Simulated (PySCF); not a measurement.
# What a change does: NMR shielding calculation on C6H4ClF

System: C6H4ClF (3-chloro-1-fluorobenzene), SMILES Fc1cccc(Cl)c1.
Method of run 1: GIAO PBE0/def2-SVP NMR shielding, non-relativistic, gas phase (PySCF 2.14.0).

The geometry comes from this level: PBE0-D3(BJ)/def2-SVP. Text and figures count atoms from 1; the logs count them from 0 in places.

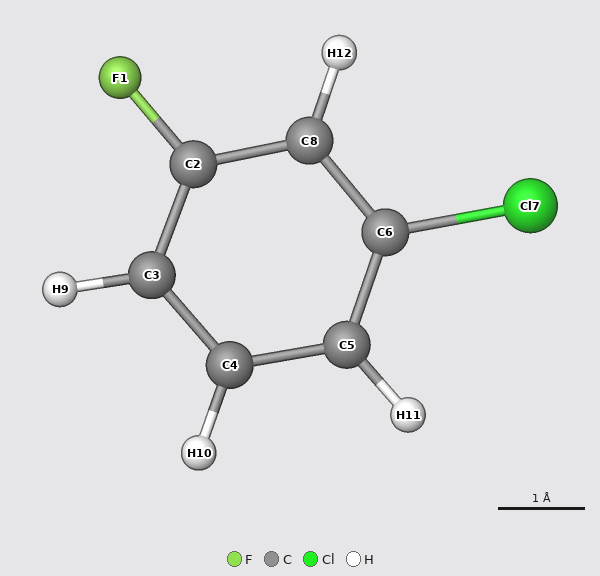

**Figure 1.** The input geometry (ball-and-stick view, seen on its broad side; atoms are numbered from 1 in the order of the input). Bond lengths as drawn: C–C 1.39 Å, C–Cl 1.73 Å, C–F 1.33 Å and C–H 1.09 Å.

The input, run 1:
```
{"job": {"kind": "nmr", "xc": "PBE0", "basis": "def2-SVP", "pop": true}, "charge": 0, "multiplicity": 1}
F     -0.660694     2.707816    -0.049768
C     -0.249605     1.443302    -0.055902
C     -1.193990     0.424392    -0.024041
C     -0.746878    -0.894798    -0.030892
C      0.613739    -1.192276    -0.068888
C      1.532749    -0.143598    -0.100115
Cl     3.226115    -0.496109    -0.147451
C      1.115652     1.186254    -0.094150
H     -2.254942     0.676530     0.005683
H     -1.473628    -1.709769    -0.006084
H      0.968153    -2.223514    -0.074360
H      1.830362     2.009046    -0.118338
```

The first line tells a small driver script what to run in PySCF; the rest is the geometry in Å.

Hardware: 1 CPU thread, shared host.

Output (run 1):
```
coarse grid: 11712 points
cycle   1  E = -790.0377088966  dE =  1.327e+00  |g| = 4.995e-01  |ddm| = 4.502e+00
cycle   2  E = -790.0059971074  dE =  3.171e-02  |g| = 6.528e-01  |ddm| = 1.137e+00
cycle   3  E = -790.0871510837  dE = -8.115e-02  |g| = 8.420e-02  |ddm| = 6.613e-01
cycle   4  E = -790.0887445738  dE = -1.593e-03  |g| = 3.705e-02  |ddm| = 1.434e-01
cycle   5  E = -790.0890991876  dE = -3.546e-04  |g| = 1.135e-02  |ddm| = 5.222e-02
cycle   6  E = -790.0891299663  dE = -3.078e-05  |g| = 2.602e-03  |ddm| = 1.620e-02
cycle   7  E = -790.0891314967  dE = -1.530e-06  |g| = 9.505e-04  |ddm| = 3.928e-03
final grid: 112088 points
cycle   8  E = -790.1805795589  dE = -2.058e-05  |g| = 6.553e-03  |ddm| = 3.480e-02
cycle   9  E = -790.1805729335  dE =  6.625e-06  |g| = 8.796e-03  |ddm| = 1.814e-02
cycle  10  E = -790.1805904766  dE = -1.754e-05  |g| = 9.435e-04  |ddm| = 1.033e-02
cycle  11  E = -790.1805906457  dE = -1.691e-07  |g| = 1.848e-04  |ddm| = 1.164e-03
cycle  12  E = -790.1805906520  dE = -6.273e-09  |g| = 8.023e-05  |ddm| = 3.367e-04
cycle  13  E = -790.1805906535  dE = -1.519e-09  |g| = 2.887e-05  |ddm| = 1.206e-04
cycle  14  E = -790.1805906537  dE = -2.283e-10  |g| = 5.944e-06  |ddm| = 4.436e-05
converged SCF energy = -790.1805906537

GIAO shielding tensors (ppm)
atom      isotropic    diamagn.    paramagn.     s11        s22        s33       span
  0 F      302.747     469.743    -166.996    227.142    292.501    388.599    161.457
  1 C       31.613     253.545    -221.931    -50.274     43.324    101.790    152.063
  2 C       82.254     253.621    -171.367      3.120     62.657    180.984    177.864
  3 C       65.206     253.497    -188.290    -33.155     43.827    184.948    218.103
  4 C       72.363     249.508    -177.145    -17.034     62.564    171.560    188.593
  5 C       52.179     261.700    -209.521    -34.618     53.476    137.679    172.296
  6 Cl     751.707    1144.619    -392.913    596.767    655.630   1002.723    405.956
  7 C       79.385     249.161    -169.777      7.768     66.969    163.417    155.650
  8 H       24.645      31.145      -6.500     21.383     25.165     27.388      6.005
  9 H       24.240      30.669      -6.428     20.890     24.852     26.979      6.089
 10 H       24.453      30.654      -6.200     20.307     23.990     29.063      8.756
 11 H       24.469      30.246      -5.777     20.114     24.201     29.091      8.977
```

For run 2 the input was changed thus:
```diff
-"basis": "def2-SVP"
+"basis": "cc-pVTZ"
```

Predict how the results change.

The total energy of run 2 is 325.9 kcal/mol lower, which measures the change of settings and not a stability. The LUMO goes from −0.72 to −0.81 eV. The dipole moment goes from 1.42 to 1.49 D. Of all shieldings, the largest change is that of Cl7, by −35.3 ppm. The number of SCF iterations is the same. The basis functions go from 136 to 300.

Output (run 2):
```
coarse grid: 11712 points
cycle   1  E = -790.6508835184  dE =  1.396e+00  |g| = 5.100e-01  |ddm| = 7.886e+00
cycle   2  E = -790.6222636811  dE =  2.862e-02  |g| = 6.643e-01  |ddm| = 2.039e+00
cycle   3  E = -790.6991067604  dE = -7.684e-02  |g| = 9.146e-02  |ddm| = 1.125e+00
cycle   4  E = -790.7007594291  dE = -1.653e-03  |g| = 4.619e-02  |ddm| = 2.004e-01
cycle   5  E = -790.7013006289  dE = -5.412e-04  |g| = 1.274e-02  |ddm| = 7.825e-02
cycle   6  E = -790.7013359230  dE = -3.529e-05  |g| = 3.037e-03  |ddm| = 2.199e-02
cycle   7  E = -790.7013376894  dE = -1.766e-06  |g| = 1.341e-03  |ddm| = 6.231e-03
final grid: 112088 points
cycle   8  E = -790.6999920617  dE = -6.887e-05  |g| = 7.462e-03  |ddm| = 1.303e-01
cycle   9  E = -790.6999821474  dE =  9.914e-06  |g| = 1.022e-02  |ddm| = 2.611e-02
cycle  10  E = -790.7000047806  dE = -2.263e-05  |g| = 1.264e-03  |ddm| = 1.528e-02
cycle  11  E = -790.7000050334  dE = -2.528e-07  |g| = 3.592e-04  |ddm| = 2.938e-03
cycle  12  E = -790.7000050571  dE = -2.367e-08  |g| = 1.654e-04  |ddm| = 6.747e-04
cycle  13  E = -790.7000050634  dE = -6.338e-09  |g| = 4.739e-05  |ddm| = 2.971e-04
cycle  14  E = -790.7000050639  dE = -5.211e-10  |g| = 1.032e-05  |ddm| = 9.248e-05
converged SCF energy = -790.7000050639

GIAO shielding tensors (ppm)
atom      isotropic    diamagn.    paramagn.     s11        s22        s33       span
  0 F      288.574     471.039    -182.465    208.862    289.704    367.156    158.294
  1 C       17.625     243.701    -226.076    -69.590     32.844     89.621    159.211
  2 C       70.417     253.294    -182.876    -13.395     54.097    170.551    183.946
  3 C       52.589     254.227    -201.639    -53.186     35.704    175.248    228.435
  4 C       58.924     251.431    -192.507    -36.656     53.435    159.993    196.648
  5 C       40.570     251.504    -210.933    -55.181     49.877    127.015    182.196
  6 Cl     716.444    1145.689    -429.245    543.151    602.591   1003.591    460.441
  7 C       66.808     251.882    -185.074     -9.074     57.955    151.544    160.618
  8 H       24.302      30.524      -6.222     21.289     24.387     27.230      5.941
  9 H       23.874      30.495      -6.621     20.631     24.113     26.880      6.249
 10 H       24.041      29.798      -5.757     20.216     23.049     28.857      8.641
 11 H       24.149      29.688      -5.538     20.300     23.063     29.085      8.785
```

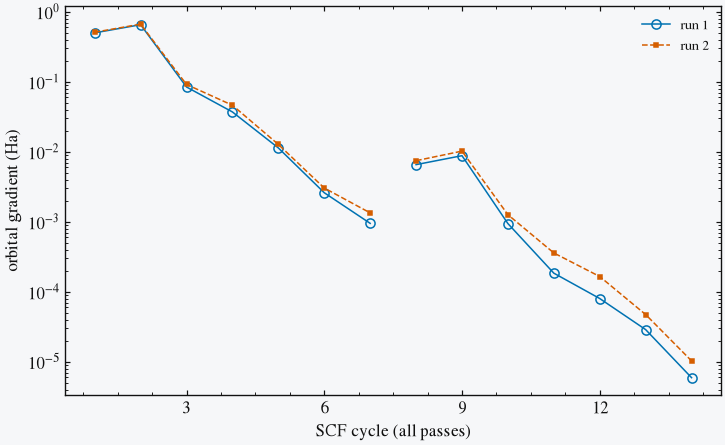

**Figure 2.** Convergence of the two runs: orbital gradient against the SCF cycle. A break in a curve parts two SCF passes (coarse and final grid). Run 1 takes 14 cycles in all, and run 2 takes 14.

The two runs side by side:

| quantity | run 1 | run 2 |
| --- | --- | --- |
| outcome | converged | converged |
| total energy (hartree) | −790.180591 | −790.700005 |
| HOMO (eV) | −7.23 | −7.26 |
| LUMO (eV) | −0.72 | −0.81 |
| dipole moment (D) | 1.42 | 1.49 |
| shielding of F1 (ppm) | 302.7 | 288.6 |
| shielding of C2 (ppm) | 31.6 | 17.6 |
| shielding of C3 (ppm) | 82.3 | 70.4 |
| shielding of C4 (ppm) | 65.2 | 52.6 |
| shielding of C5 (ppm) | 72.4 | 58.9 |
| shielding of Cl7 (ppm) | 751.7 | 716.4 |
| shielding of C8 (ppm) | 79.4 | 66.8 |
| SCF iterations | 14 | 14 |
| basis functions | 136 | 300 |
| wall time (shared host) | 18 s | 62 s |
